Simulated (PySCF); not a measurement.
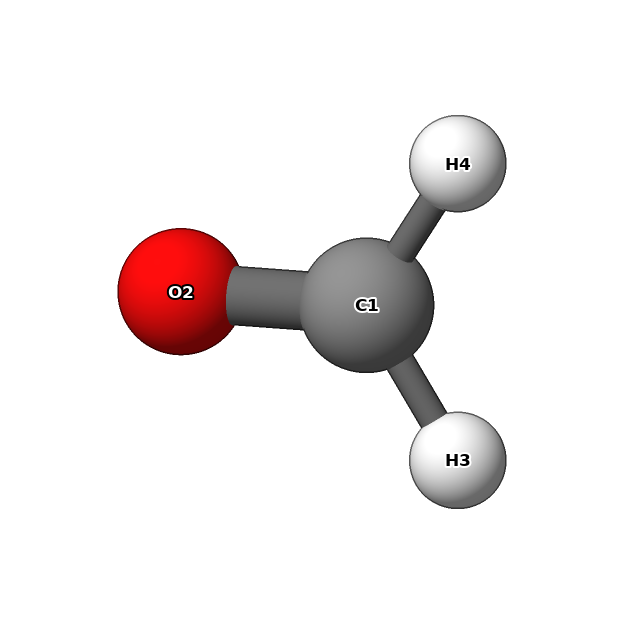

The thickness of each stick grows with its Mayer bond order. The geometry was computed by an optimisation with PBE0/def2-TZVP. Method: PBE0/def2-TZVP (PySCF 2.14.0).

List the Mayer bond orders of C1–O2, C1–H3 (one bond of each equivalent set).

```json
{"bond": "C1–O2", "Mayer order": "2.11", "length (Å)": "1.195"}
{"bond": "C1–H3", "Mayer order": "0.92", "length (Å)": "1.109"}
```

Cost: the PySCF run behind this (4 atoms in its input) took 43 s (wall time) on 2 threads (processor not recorded).
